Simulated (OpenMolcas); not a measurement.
Excited-state calculation of C2H2Cl2Sn (part 1 of 3)

System: C2H2Cl2Sn.
Method: CASPT2/def2-SVP (OpenMolcas 26.06).

The geometry comes from this level: PBE0-D4/def2-TZVP.

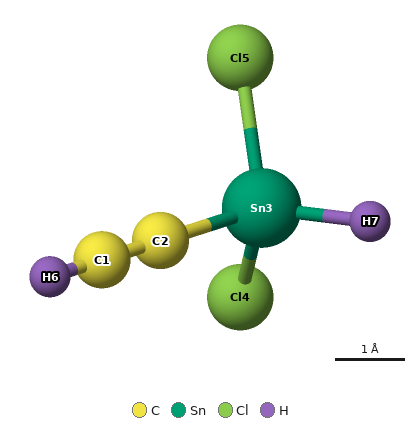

Figure 1. The structure (ball-and-stick view, seen at an oblique angle; atoms are numbered from 1 in the order of the input). Sticks mark near contacts. Bond lengths as drawn: Cl–Sn 2.31 Å, C–C 1.20 Å, C–H 1.07 Å, C–Sn 2.06 Å and H–Sn 1.69 Å.

**The input**
```
* C2H2Cl2Sn CASPT2

&GATEWAY
  Coord
  7
  angstrom
  C       -1.668000       1.349700       0.386500
  C       -0.744900       0.592400       0.224500
  Sn       0.833800      -0.704500      -0.025300
  Cl       0.163900      -2.365900      -1.482000
  Cl       2.540200       0.448400      -1.069500
  H       -2.485300       2.020900       0.525300
  H        1.421600      -1.409000       1.394900
  Basis
  def2-SVP
  Group
  NoSym
  RICD

&SEWARD

&RASSCF
  FileOrb
  $CurrDir/step2.RasOrb
  Spin
  1
  Nactel
  4 0 0
  Inactive
  33
  Ras2
  4
  CIRoot
  3 3 1
  Thrs
  1e-10 0.0001 1e-05
  OrbListing
  Nothing
  OrbAppear
  Compact

&CASPT2
  Multistate
  all
  NoMultistate
  IPEA
  0.25
  Imaginary
  0.1
```

Hardware: 1 thread of Intel Xeon (Granite Rapids), 64 GiB of memory available, shared host.

Launch command:
```bash
export MOLCAS_MEM=1860
pymolcas step4.inp > step4.log
```

**Output**
```
--- Start Module: gateway ---

                                              &GATEWAY

                       available to each process: 1.9 GB of memory, 1 thread

++    Symmetry information:
      ---------------------

                    Character Table for C1

                             E
                    a        1  x, y, xy, Rz, z, xz, Ry, yz, Rx, I
--

++    Basis set information:
      ----------------------

      Basis set label: C.DEF2-SVP.........

      Electronic valence basis set:
      ------------------
      Associated Effective Charge   6.000000 au
      Associated Actual Charge      6.000000 au
      Nuclear Model: Point charge

      Shell  nPrim  nBasis  Cartesian Spherical Contaminant
         s       7       3        X
         p       4       2        X
         d       1       1                 X

      Basis set label: SN.DEF2-SVP....ECP.....

      Electronic valence basis set:
      ------------------
      Associated Effective Charge  22.000000 au
      Associated Actual Charge     50.000000 au
      Nuclear Model: Point charge

      Shell  nPrim  nBasis  Cartesian Spherical Contaminant
         s      10       4        X
         p       7       4        X
         d       6       2                 X

      Pseudo Potential specification:
      =======================================

      Number of Core Electrons:  28

      Potential  nTerms
           H       2
         s-H       4
         p-H       6
         d-H       6

      Effective Core Potential specification:
      =======================================

      Basis set label: CL.DEF2-SVP.........

      Electronic valence basis set:
      ------------------
      Associated Effective Charge  17.000000 au
      Associated Actual Charge     17.000000 au
      Nuclear Model: Point charge

      Shell  nPrim  nBasis  Cartesian Spherical Contaminant
         s      10       4        X
         p       7       3        X
         d       1       1                 X

      Basis set label: H.DEF2-SVP.........

      Electronic valence basis set:
      ------------------
      Associated Effective Charge   1.000000 au
      Associated Actual Charge      1.000000 au
      Nuclear Model: Point charge

      Shell  nPrim  nBasis  Cartesian Spherical Contaminant
         s       4       2        X
         p       1       1        X
--

++    Molecular structure info:
      -------------------------

                    ************************************************
                    **** Cartesian Coordinates / bohr, angstrom ****
                    ************************************************

     Center  Label                x              y              z                     x              y              z
        1      C1              -3.152063       2.550563       0.730379             -1.668000       1.349700       0.386500
        2      C2              -1.407657       1.119474       0.424244             -0.744900       0.592400       0.224500
        3      SN3              1.575654      -1.331312      -0.047810              0.833800      -0.704500      -0.025300
        4      CL4              0.309726      -4.470903      -2.800574              0.163900      -2.365900      -1.482000
        5      CL5              4.800282       0.847353      -2.021062              2.540200       0.448400      -1.069500
        6      H6              -4.696536       3.818948       0.992673             -2.485300       2.020900       0.525300
        7      H7               2.686435      -2.662624       2.635979              1.421600      -1.409000       1.394900

                    ***************************************
                    *    InterNuclear Distances / bohr    *
                    ***************************************

               1 C1            2 C2            3 SN3           4 CL4           5 CL5           6 H6
    1 C1       0.000000
    2 C2       2.276991        0.000000
    3 SN3      6.166510        3.889644        0.000000
    4 CL4      8.587934        6.678410        4.363177        0.000000
    5 CL5      8.585520        6.677730        4.363317        7.004040        0.000000
    6 H6       2.015687        4.292668        8.182185       10.400626       10.397237        0.000000
    7 H7       8.055848        5.996468        3.195145        6.202800        6.202929        9.960898

               7 H7
    7 H7       0.000000

                    *******************************************
                    *    InterNuclear Distances / angstrom    *
                    *******************************************

               1 C1            2 C2            3 SN3           4 CL4           5 CL5           6 H6
    1 C1       0.000000
    2 C2       1.204932        0.000000
    3 SN3      3.263176        2.058311        0.000000
    4 CL4      4.544539        3.534063        2.308894        0.000000
    5 CL5      4.543261        3.533703        2.308968        3.706379        0.000000
    6 H6       1.066656        2.271582        4.329826        5.503774        5.501981        0.000000
    7 H7       4.262971        3.173194        1.690798        3.282380        3.282448        5.271080

               7 H7
    7 H7       0.000000

                    **************************************
                    *    Valence Bond Angles / degree    *
                    **************************************
                          Atom centers                 Phi
                      2 C2       1 C1       6 H6       179.75
--

            Nuclear Potential Energy            362.69704922 au

--- Stop Module: gateway /rc=_RC_ALL_IS_WELL_ ---

--- Start Module: seward ---

                                              &SEWARD

                       available to each process: 1.9 GB of memory, 1 thread

               SEWARD will generate:
                  Multipole Moment integrals up to order  2
                  Kinetic Energy integrals
                  Nuclear Attraction integrals (point charge)
                  One-Electron Hamiltonian integrals modified with ECP contributions
                  Velocity integrals
                  Pseudo Potential integrals
                  Orbital angular momentum around (  1.4402  -1.1171  -0.7265 )
                  Velocity quadrupole around (  1.4402  -1.1171  -0.7265 )
                  RI decomposed two-electron repulsion integrals stored Cholesky style
                   - acCD auxiliary basis
                   - CD Threshold:   1.00E-04

                   Integrals are discarded if absolute value <: 1.00E-14
                   Integral cutoff threshold is set to       <: 1.00E-16

            Nuclear Potential Energy            362.69704922 au

      Basis set specifications :
      Symmetry species         a
      Basis functions          100

--- Stop Module: seward /rc=_RC_ALL_IS_WELL_ ---

--- Start Module: rasscf ---

                                              &RASSCF

                       available to each process: 1.9 GB of memory, 1 thread

      Header of the ONEINT file:
      --------------------------

      OrdInt status: non-squared

      Cartesian coordinates in angstrom:
      -----------------------------------------------------
      No.  Label        X            Y            Z
      -----------------------------------------------------
       1   C1        -1.66800000   1.34970000   0.38650000
       2   C2        -0.74490000   0.59240000   0.22450000
       3   SN3        0.83380000  -0.70450000  -0.02530000
       4   CL4        0.16390000  -2.36590000  -1.48200000
       5   CL5        2.54020000   0.44840000  -1.06950000
       6   H6        -2.48530000   2.02090000   0.52530000
       7   H7         1.42160000  -1.40900000   1.39490000
      -----------------------------------------------------
      Nuclear repulsion energy =  362.69704922

++    Wave function specifications:
      -----------------------------

      Number of closed shell electrons          66
      Number of electrons in active shells       4
      Max number of holes in RAS1 space          0
      Max nr of electrons in RAS3 space          0
      Number of inactive orbitals               33
      Number of active orbitals                  4
      Number of secondary orbitals              63
      Spin quantum number                      0.0
      State symmetry                             1
--

++    Orbital specifications:
      -----------------------

      Symmetry species                           1
                                                 a
      Frozen orbitals                            0
      Inactive orbitals                         33
      Active orbitals                            4
      RAS1 orbitals                              0
      RAS2 orbitals                              4
      RAS3 orbitals                              0
      Secondary orbitals                        63
      Deleted orbitals                           0
      Number of basis functions                100
--

++    CI expansion specifications:
      ----------------------------

      Number of CSFs                            20
      Number of spin combinations               21
      Number of determinants                    36
      Number of root(s) required                 3
      Root chosen for geometry opt.              3
      CI roots used                              1     2     3
      weights                                0.333 0.333 0.333
      highest root included in the CI            3
      max. size of the explicit Hamiltonian     20
--

++    Optimization specifications:
      ----------------------------

      RASSCF algorithm: LK RI/DF
      Maximum number of macro iterations       200
      Maximum number of SX iterations          100
      Threshold for RASSCF energy            1.000E-10
      Threshold for max MO rotation          1.000E-04
      Threshold for max BLB element          1.000E-05
      Level shift parameter                  5.000E-01
      Make Quasi-Newton update
--

      The MO-coefficients are taken from the file:
      step2.RasOrb
      Title: RASSCF average (pseudo-natural) orbitals

      Total molecular charge    0.00

      ************************************************************************************************************************
      *                                            Wave function control section                                             *
      ************************************************************************************************************************

                                         RASSCF iterations: Energy and convergence statistics
                                         ----------------------------------------------------

          iter iter root      energy       change     param      element    value   shift minimum  type update hh:mm:ss
 Nr of preliminary CI iterations:   1
      Total energies have been shifted. Add                -1000.00 au
        1   1    3    0  -208.78900137    0.00E+00   9.24E-06   35  38 1 -2.60E-06   0.30   0.00    SX    NO    0:00:00
        2   1    3    0  -208.78900137   -1.07E-10*  6.17E-06   30  38 1  1.34E-06   0.30   0.00    SX    NO    0:00:00
        3   1    2    0  -208.78900137   -2.18E-11   4.23E-06   30  38 1  8.81E-07   0.30   0.00    SX    NO    0:00:00
        4   1    2    0  -208.78900137   -2.43E-11   2.92E-06   30  38 1  5.77E-07   0.30   0.00    SX    NO    0:00:00
      Convergence after  4 iterations
        5   1    2    0  -208.78900137    1.59E-12   2.92E-06   30  38 1  3.76E-07   0.30   0.00    SX    NO    0:00:00

      ************************************************************************************************************************
                                                      Wave function printout:
                       occupation of active orbitals, and spin coupling of open shells (u,d: Spin up or down)
      ************************************************************************************************************************

      Note: transformation to natural orbitals
      has been made, which may change the order of the CSFs.

      printout of CI-coefficients larger than  0.05 for root  1
      energy=   -1208.968429
      conf/sym  1111     Coeff  Weight
             1  2200  -0.96959 0.94010
             8  2002   0.13329 0.01777
            10  udud  -0.11416 0.01303
            12  0220   0.13048 0.01702
            15  uudd   0.09835 0.00967

      printout of CI-coefficients larger than  0.05 for root  2
      energy=   -1208.708575
      conf/sym  1111     Coeff  Weight
             2  2ud0  -0.76827 0.59024
             5  u20d  -0.62982 0.39667
            16  u02d   0.08609 0.00741
            19  0ud2   0.07512 0.00564

      printout of CI-coefficients larger than  0.05 for root  3
      energy=   -1208.690000
      conf/sym  1111     Coeff  Weight
             3  2u0d   0.69222 0.47917
             4  u2d0   0.71676 0.51375
            17  u0d2  -0.05401 0.00292
            18  0u2d  -0.06299 0.00397

      Natural orbitals and occupation numbers for root  1
      sym 1:   1.939490   1.938017   0.060481   0.062012

      Natural orbitals and occupation numbers for root  2
      sym 1:   1.584606   1.389279   0.610721   0.415394

      Natural orbitals and occupation numbers for root  3
      sym 1:   1.475252   1.510896   0.524757   0.489096

      ************************************************************************************************************************
      *                                                    Final results                                                     *
      ************************************************************************************************************************

++    Final optimization conditions:
      ------------------------------

      Average CI energy                           -1208.78900137
      RASSCF energy for state  3                  -1208.68999980
      Super-CI energy                                -0.00000000
      RASSCF energy change                            0.00000000
      Max change in MO coefficients              -4.975E-06
      Max non-diagonal density matrix element     2.921E-06
      Maximum BLB matrix element                  3.756E-07
      (orbital pair  30,  38 in symmetry   1)
      Norm of electronic gradient            4.832E-02
--

      Final state energy(ies):
      ------------------------

::    RASSCF root number  1 Total energy:  -1208.96842892
::    RASSCF root number  2 Total energy:  -1208.70857540
::    RASSCF root number  3 Total energy:  -1208.68999980
      Von Neumann Entropy (Root   1) =  0.39501

      Mulliken population analysis for root number:  1
      -----------------------------------------------

++    Molecular charges:
      ------------------

      Mulliken charges per centre
      ---------------------------

                C1      C2      SN3     CL4     CL5     H6      H7
      Total    6.2063  6.2129 20.8223 17.3679 17.3679  0.8920  1.1307

      N-E     -0.2063 -0.2129  1.1777 -0.3679 -0.3679  0.1080 -0.1307

      Total electronic charge=   70.000000

      Total            charge=   -0.000000
--

      Expectation values of various properties for root number:  1
      -----------------------------------------------------------

++    Molecular properties:
      ---------------------

      Charge (e):
                      =   -0.0000
      Dipole Moment (debye):
      Origin of the operator (angstrom)=    0.7621   -0.5911   -0.3845
                   X= -1.4637E+00               Y=  8.5169E-01               Z=  2.6279E+00           Total=  3.1263E+00
      Quadrupole Moment (debye*angstrom):
      Origin of the operator (angstrom)=    0.7621   -0.5911   -0.3845
                  XX= -5.9713E+01              XY= -7.1568E+00              XZ= -5.9477E-01              YY= -6.2186E+01
                  YZ= -2.9971E-01              ZZ= -6.2793E+01
      In traceless form (debye*angstrom)
                  XX=  2.7766E+00              XY= -1.0735E+01              XZ= -8.9215E-01              YY= -9.3340E-01
                  YZ= -4.4957E-01              ZZ= -1.8432E+00
--

      Von Neumann Entropy (Root   2) =  1.62480

      Mulliken population analysis for root number:  2
      -----------------------------------------------

++    Molecular charges:
      ------------------

      Mulliken charges per centre
      ---------------------------

                C1      C2      SN3     CL4     CL5     H6      H7
      Total    6.1975  6.1355 20.8935 17.3727 17.3728  0.8962  1.1318

      N-E     -0.1975 -0.1355  1.1065 -0.3727 -0.3728  0.1038 -0.1318

      Total electronic charge=   70.000000

      Total            charge=   -0.000000
--

      Expectation values of various properties for root number:  2
      -----------------------------------------------------------

++    Molecular properties:
      ---------------------
```

The OpenMolcas run behind this (7 atoms in its input) needed 9 s of wall time on one thread of Intel Xeon 6975P-C (Granite Rapids). The machine was shared, so the time is rough.
